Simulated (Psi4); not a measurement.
# Excited-state calculation of B2O2

System: B2O2 (diboron dioxide).
Method: CIS/def2-SVP, RHF (Psi4 1.11).

The geometry comes from this level: PBE0-D4/def2-TZVP.

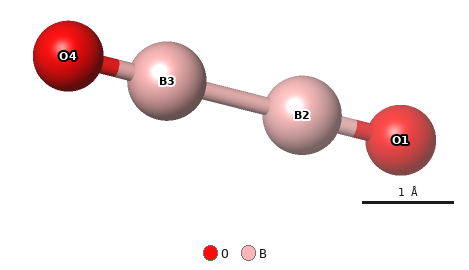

The structure (ball-and-stick view, seen at a tilt; atoms are numbered from 1 in the order of the input). Bond lengths as drawn: B–B 1.64 Å and B–O 1.20 Å.

Input file (calc.py)
```python
import psi4

psi4.set_memory(1600000000)
psi4.set_num_threads(1)
psi4.set_output_file('run.log', False)

mol = psi4.geometry("""
0 1
O     -0.743090     0.459760     1.817650
B     -0.302300     0.187070     0.739120
B      0.302150    -0.186920    -0.739220
O      0.743230    -0.459920    -1.817550
units angstrom
symmetry c1
""")

psi4.set_options({
    'basis': 'def2-SVP',
    'reference': 'rhf',
    'puream': True,
    'scf_type': 'direct',
    'ints_tolerance': 1e-06,
    'maxiter': 60,
    'save_jk': True,
})

from psi4.driver.procrouting.response.scf_response import tdscf_excitations
e, wfn = psi4.energy('scf', return_wfn=True)
states = tdscf_excitations(wfn, states=4, tda=True)
for k, s in enumerate(states, 1):
    print(f"root {k}: {s['EXCITATION ENERGY'] * 27.211386:.4f} eV  f = {s['OSCILLATOR STRENGTH (LEN)']:.4f}  {s['SYMMETRY']}")
print(f'total energy {e:.8f} hartree = {e * 27.211386:.5f} eV')
for k, v in sorted(psi4.core.scalar_variables().items()):
    print(f'{k:45s} {v:18.10f}')
```

Run on 1 thread of Intel Xeon (Sapphire Rapids), 64 GiB of memory available, shared host.

Launch command:
```bash
python calc.py
```

The program's output
```
h
    h
    h

    -----------------------------------------------------------------------

    Memory:     1.5 GiB
    Threads:    1
                ecpint, einsums, f̶o̶r̶t̶e̶, gauxc, gcp, g̶d̶m̶a̶, geometric, g̶p̶u̶_̶d̶f̶c̶c̶,
                i̶n̶t̶e̶g̶r̶a̶t̶o̶r̶x̶x̶, i̶p̶i̶, libefp, m̶d̶i̶, m̶p̶2̶d̶, m̶r̶c̶c̶, ooo,
                o̶p̶e̶n̶f̶e̶r̶m̶i̶o̶n̶p̶s̶i̶4̶, pcmsolver, p̶s̶i̶4̶f̶o̶c̶k̶c̶i̶, p̶s̶i̶x̶a̶s̶,
                p̶y̶e̶i̶n̶s̶u̶m̶s̶, r̶e̶s̶p̶, s̶i̶m̶i̶n̶t̶, s̶n̶s̶m̶p̶2̶,
                v̶2̶r̶d̶m̶_̶c̶a̶s̶s̶c̶f̶

   => Loading Basis Set <=

    Name: DEF2-SVP
    Role: ORBITAL
    Keyword: BASIS

         ---------------------------------------------------------
                                   SCF
                              RHF Reference
                        1 Threads,   1525 MiB Core
         ---------------------------------------------------------

  ==> Geometry <==

    Molecular point group: c1
    Full point group: C1

    Geometry (in Angstrom), charge = 0, multiplicity = 1:

       Center              X                  Y                   Z               Mass
    ------------   -----------------  -----------------  -----------------  -----------------
         O           -0.743100885192     0.459776808309     1.817640768833    15.994914619570
         B           -0.302310885192     0.187086808309     0.739110768833    11.009305360000
         B            0.302139114808    -0.186903191691    -0.739229231167    11.009305360000
         O            0.743219114808    -0.459903191691    -1.817559231167    15.994914619570

  Running in c1 symmetry.

  Rotational constants: A = 23419425.16908  B =      0.11632  C =      0.11632 [cm^-1]
  Rotational constants: A = 702096703638.59094  B =   3487.12334  C =   3487.12332 [MHz]
  Nuclear repulsion =   66.762222931000380

  Charge       = 0
  Multiplicity = 1
  Electrons    = 26
  Nalpha       = 13
  Nbeta        = 13

  ==> Algorithm <==

  SCF Algorithm Type is DIRECT.
  DIIS enabled.
  MOM disabled.
  Fractional occupation disabled.
  Guess Type is SAD.
  Energy threshold   = 1.00e-06
  Density threshold  = 1.00e-06
  Integral threshold = 1.00e-06

  ==> Primary Basis <==

  Basis Set: DEF2-SVP
    Blend: DEF2-SVP
    Number of shells: 24
    Number of basis functions: 56
    Number of Cartesian functions: 60
    Spherical Harmonics?: true
    Max angular momentum: 2

   => Loading Basis Set <=

    Name: (DEF2-SVP AUX)
    Role: JKFIT
    Keyword: DF_BASIS_SCF

  Starting with a DF guess...

  ==> Integral Setup <==

  DFHelper Memory: AOs need 0.008 GiB; user supplied 1.118 GiB.
  SCF_SUBTYPE=INCORE selected. In-core MEM_DF algorithm will be used.
  Using in-core AOs.

  ==> MemDFJK: Density-Fitted J/K Matrices <==

    J tasked:                   Yes
    K tasked:                   Yes
    wK tasked:                   No
    Memory [MiB]:              1144
    Algorithm:                 Core
    Schwarz Cutoff:           1E-06
    Mask sparsity (%):       8.1633
    Fitting Condition:        1E-10

   => Auxiliary Basis Set <=

  Basis Set: (DEF2-SVP AUX)
    Blend: DEF2-UNIVERSAL-JKFIT
    Number of shells: 100
    Number of basis functions: 304
    Number of Cartesian functions: 364
    Spherical Harmonics?: true
    Max angular momentum: 4

  Minimum eigenvalue in the overlap matrix is 1.6666786889E-03.
  Reciprocal condition number of the overlap matrix is 4.2809904416E-04.
    Using symmetric orthogonalization.

  ==> Pre-Iterations <==

  SCF Guess: Superposition of Atomic Densities via on-the-fly atomic UHF (no occupation information).

   -------------------------
    Irrep   Nso     Nmo
   -------------------------
     A         56      56
   -------------------------
    Total      56      56
   -------------------------

  ==> Iterations <==

                           Total Energy        Delta E     RMS |[F,P]|

   @DF-RHF iter SAD:  -197.42909561811885   -1.97429e+02   0.00000e+00
   @DF-RHF iter   1:  -198.84087877047833   -1.41178e+00   1.19444e-02 DIIS/ADIIS
   @DF-RHF iter   2:  -198.85056695472878   -9.68818e-03   1.21257e-02 DIIS/ADIIS
   @DF-RHF iter   3:  -199.02749383910702   -1.76927e-01   3.65166e-04 DIIS/ADIIS
   @DF-RHF iter   4:  -199.02786569078077   -3.71852e-04   1.09397e-04 DIIS/ADIIS
   @DF-RHF iter   5:  -199.02789137875533   -2.56880e-05   2.33732e-05 DIIS
   @DF-RHF iter   6:  -199.02789291519858   -1.53644e-06   5.42218e-06 DIIS
   @DF-RHF iter   7:  -199.02789299683008   -8.16315e-08   1.35421e-06 DIIS
   @DF-RHF iter   8:  -199.02789300234738   -5.51731e-09   1.73508e-07 DIIS

  DF guess converged.

  ==> DirectJK: Integral-Direct J/K Matrices <==

    J tasked:                  Yes
    K tasked:                  Yes
    wK tasked:                  No
    Integrals threads:           1
    Screening Type:           CSAM
    Screening Cutoff:        1E-06
    Incremental Fock:           No

   @RHF iter   9:  -199.02807543523306   -1.99028e+02   5.83453e-06 DIIS
   @RHF iter  10:  -199.02807547217702   -3.69440e-08   9.26618e-07 DIIS
  Energy and wave function converged.

  ==> Post-Iterations <==

    Orbital Energies [Eh]
    ---------------------

    Doubly Occupied:

       1A    -20.593512     2A    -20.593459     3A     -7.691231
       4A     -7.690480     5A     -1.344433     6A     -1.343704
       7A     -0.719206     8A     -0.661598     9A     -0.643331
      10A     -0.563370    11A     -0.563370    12A     -0.541470
      13A     -0.541470

    Virtual:

      14A      0.044803    15A      0.044803    16A      0.174889
      17A      0.183780    18A      0.285265    19A      0.285265
      20A      0.417015    21A      0.417015    22A      0.419926
      23A      0.433086    24A      0.499793    25A      0.499793
      26A      0.553175    27A      0.875160    28A      1.103095
      29A      1.103095    30A      1.137688    31A      1.145049
      32A      1.207321    33A      1.207321    34A      1.284665
      35A      1.284665    36A      1.308604    37A      1.308604
      38A      1.328386    39A      1.379457    40A      1.379457
      41A      1.593332    42A      1.719177    43A      1.822166
      44A      1.822166    45A      2.301235    46A      2.897521
      47A      2.999472    48A      2.999472    49A      3.017059
      50A      3.017059    51A      3.366218    52A      3.366218
      53A      3.658189    54A      3.658189    55A      3.916575
      56A      3.997359

    Final Occupation by Irrep:
              A
    DOCC [    13 ]
    NA   [    13 ]
    NB   [    13 ]

  @RHF Final Energy:  -199.02807547217702

   => Energetics <=

    Nuclear Repulsion Energy =             66.7622229310003803
    One-Electron Energy =                -404.5994370741111084
    Two-Electron Energy =                 138.8091386709336916
    Total Energy =                       -199.0280754721770222

Computation Completed

Properties will be evaluated at   0.000000,   0.000000,   0.000000 [a0]

Properties computed using the SCF density matrix

 Multipole Moments:

 ------------------------------------------------------------------------------------
     Multipole            Electronic (a.u.)      Nuclear  (a.u.)        Total (a.u.)
 ------------------------------------------------------------------------------------

 L = 1.  Multiply by 2.5417464519 to convert [e a0] to [Debye]
 Dipole X            :         -0.0004601            0.0001644           -0.0002957
 Dipole Y            :          0.0004926           -0.0001757            0.0003169
 Dipole Z            :         -0.0003226            0.0001134           -0.0002092
 Magnitude           :                                                    0.0004813

 ------------------------------------------------------------------------------------

	total time  =          1 seconds =       0.02 minutes

******************************************************************************************
**********                               WARNING                                **********
**********       The names of excited state variables changed between 1.5       **********
**********     and 1.6. For a quick solution, remove the symmetry specifier     **********
**********   from the variable name. For full details, see 'Notes on Psivars'   **********
**********                        in the documentation.                         **********
******************************************************************************************

         ---------------------------------------------------------
                         TDSCF excitation energies
         ---------------------------------------------------------

  ==> Options <==

     Residual threshold  : 1.0000e-04
     Initial guess       : denominators
     Reference           : RHF
     Solver type         : TDA (Davidson)

  ==> Requested Excitations <==

      4 singlet states with A symmetry

  ==> Seeking the lowest 4 singlet states with A symmetry

                         Generalized Davidson Solver

  ==> Options <==

    Max number of iterations        = 60
    Eigenvector tolerance           = 1.0000e-04
    Max number of expansion vectors = 800

  => Iterations <=
                           Max[D[value]]     Max[|R|]   # vectors
  DavidsonSolver iter   1:   3.33285e-01  1.20653e-01     16
  DavidsonSolver iter   2:   4.76615e-02  2.43848e-02     20
  DavidsonSolver iter   3:   6.22716e-04  2.74094e-03     24
  DavidsonSolver iter   4:   6.85887e-06  5.45533e-04     28
  DavidsonSolver iter   5:   2.30008e-07  6.55135e-05     32      Converged

******************************************************************************************
**********                               WARNING                                **********
**********  Length-gauge rotatory strengths are **NOT** gauge-origin invariant  **********
******************************************************************************************

                                    Excitation Energy         Total Energy        Oscillator Strength             Rotatory Strength
     #   Sym: GS->ES (Trans)        au              eV              au          au (length)    au (velocity)    au (length)    au (velocity)
    ---- -------------------- --------------- --------------- --------------- --------------- --------------- --------------- ---------------
     1        A->A (1 A)       0.27081         7.36918        -198.75726       0.0000          0.0000          0.0000          0.0000
     2        A->A (1 A)       0.28024         7.62575        -198.74783       0.0000          0.0000         -0.0000         -0.0000
     3        A->A (1 A)       0.28024         7.62575        -198.74783       0.0000          0.0000         -0.0000         -0.0000
     4        A->A (1 A)       0.28499         7.75510        -198.74308       0.0000          0.0000         -0.0000         -0.0000

Contributing excitations
Only contributions with abs(coeff) > 1.00e-01 will be printed:

Excited State    1 (1 A):   0.27081 au   168.25 nm f = 0.0000
  Sums of squares: Xssq =  1.000000e+00
     10a  ->  19a    -0.217077 ( 4.712%)
     11a  ->  18a     0.217077 ( 4.712%)
     12a  ->  15a    -0.659701 (43.520%)
     13a  ->  14a     0.659701 (43.520%)

Excited State    2 (1 A):   0.28024 au   162.59 nm f = 0.0000
  Sums of squares: Xssq =  1.000000e+00
     10a  ->  19a    -0.206765 ( 4.275%)
     11a  ->  18a    -0.206765 ( 4.275%)
     12a  ->  15a    -0.665764 (44.324%)
     13a  ->  14a    -0.665764 (44.324%)

Excited State    3 (1 A):   0.28024 au   162.59 nm f = 0.0000
  Sums of squares: Xssq =  1.000000e+00
     10a  ->  18a     0.206765 ( 4.275%)
     11a  ->  19a    -0.206765 ( 4.275%)
     12a  ->  14a     0.665764 (44.324%)
     13a  ->  15a    -0.665764 (44.324%)

Excited State    4 (1 A):   0.28499 au   159.87 nm f = 0.0000
  Sums of squares: Xssq =  1.000000e+00
     10a  ->  15a     0.649961 (42.245%)
     11a  ->  14a    -0.649961 (42.245%)
     12a  ->  19a     0.242400 ( 5.876%)
     13a  ->  18a    -0.242400 ( 5.876%)

******************************************************************************************
**********                               WARNING                                **********
**********       The names of excited state variables changed between 1.5       **********
**********     and 1.6. For a quick solution, remove the symmetry specifier     **********
**********   from the variable name. For full details, see 'Notes on Psivars'   **********
**********                        in the documentation.                         **********
******************************************************************************************
```

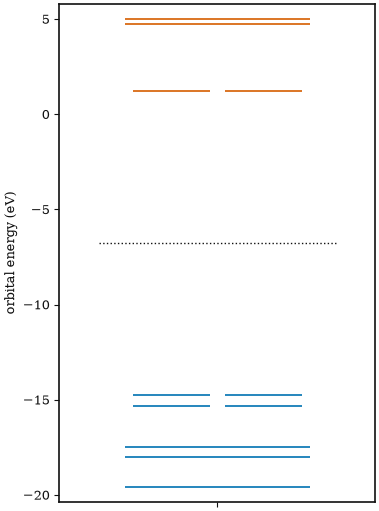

Orbital energies near the frontier (SCF reference); the dotted line parts filled from empty levels, and levels within 0.02 eV of each other stand side by side. Highest filled −14.73 eV, lowest empty 1.22 eV, 15.95 eV apart.

Results in brief

```json
{"quantity": "outcome", "value": "converged"}
{"quantity": "total energy", "value": "−199.028075 hartree"}
{"quantity": "basis functions", "value": "56"}
{"quantity": "HOMO of the SCF reference", "value": "−14.73 eV"}
{"quantity": "LUMO of the SCF reference", "value": "1.22 eV"}
{"quantity": "lowest excitation", "value": "7.37 eV"}
{"quantity": "wall time", "value": "3.6 s"}
{"quantity": "peak memory", "value": "0.19 GiB"}
```
